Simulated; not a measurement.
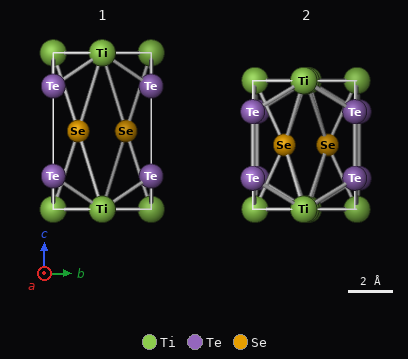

Two geometries of a crystal of Ti$_{3}$Te$_{2}$Se$_{2}$ (a generated structure, set up in Cmmm) (coarse preliminary run), drawn at one scale. One is the start of a relaxation, the other its converged end. Style: ball-and-stick. Shown: the cell of the calculation, along the a axis.

The calculation used DFT PBE, scalar-relativistic, plane waves, PAW. (plane-wave cutoff 420 eV; k-point mesh 4 × 4 × 4; occupations gaussian; smearing width 0.1 eV; no spin polarisation; cell and atoms relaxed; force threshold 0.04 eV/Å; at most 70 steps)

Which geometry has the lower energy?

Structure 2 is the relaxed one. The largest moves relative to the cell, 0.41 Å, are those of Se atoms. Largest moves by element: Se 0.41 Å, Te 0.17 Å. Ti stays in place. The drawn cell changes as follows: a = b 5.173 → 5.517 Å (+6.7 %), c 7.227 → 5.948 Å (−17.7 %), γ 119.1° → 123.5°; the volume changes by −10.7 %. Among the contacts that change: Te–Te 4.158 → 3.077 Å, Se–Ti 4.221 → 3.565 Å, Se–Ti 3.844 → 3.281 Å, Te–Te 3.068 → 2.871 Å. Among the angles between lasting bonds that change: Se–Se–Se 175.8° → 140.8°. The space group stays Cmmm (No. 65). After 10 accepted moves (12 points after the start) the energy has fallen by 104 meV per atom. Largest force component: 0.045 eV/Å at the start, 0.0077 eV/Å at the end. The pressure goes from −0.06 to 0.04 GPa. The line search rejected the trial step at point 2 of the run. The SCF was repeated once at an unchanged geometry on a basis and grid sized afresh for the cell, which shifted the energy by 0.1 meV per atom at most. The run took 4.1 min on 1 thread of Intel(R) Xeon(R) Processor @ 2.70GHz, with other jobs on the host, peak memory 0.58 GiB.
